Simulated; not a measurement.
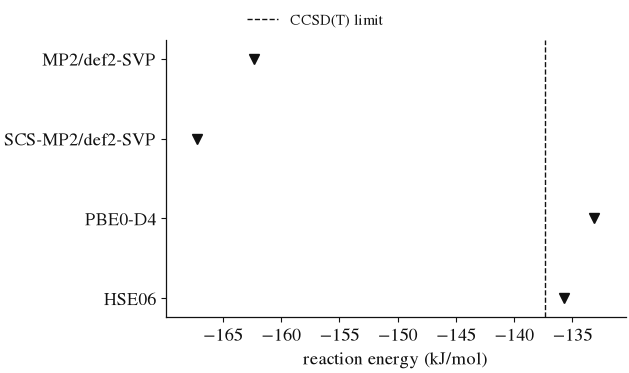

Electronic reaction energy of CH₇B₂N (CBBN) + HF (F) → B₂NH₄F (NBBF) + CH₄ (C) (SMILES in brackets) at several levels (functionals in def2-TZVPP unless a basis is named), isolated molecules at PBE0-D4 triple-zeta geometries, minima by their frequencies, no zero-point or thermal terms. The line is frozen-core CCSD(T) at the basis limit (MP2 extrapolated from triple and quadruple zeta, plus CCSD(T) less MP2 in a smaller set). No dispersion term is added to HSE06. The distance of MP2/def2-SVP and SCS-MP2/def2-SVP to the limit includes basis error. The limit lies 5.1 kJ/mol from CCSD(T)/def2-TZVPP, so the line itself is uncertain by a part of that.

### What do zero-point energy and temperature add?

Zero-point change 6.0 kJ/mol; at 298.15 K and 1 bar the CCSD(T) limit plus thermal terms gives an enthalpy of reaction of −132.7 and a free energy of −133.0 kJ/mol (harmonic PBE0-D4 modes, ideal gas).

### Give the values.

| level | kJ/mol | less CCSD(T) limit |
| --- | --- | --- |
| MP2/def2-SVP | −162.3 | −25.0 |
| SCS-MP2/def2-SVP | −167.2 | −29.9 |
| PBE0-D4 | −133.1 | 4.2 |
| HSE06 | −135.7 | 1.6 |
| CCSD(T) limit | −137.3 | 0.0 |

Note: one conformer of each flexible molecule.
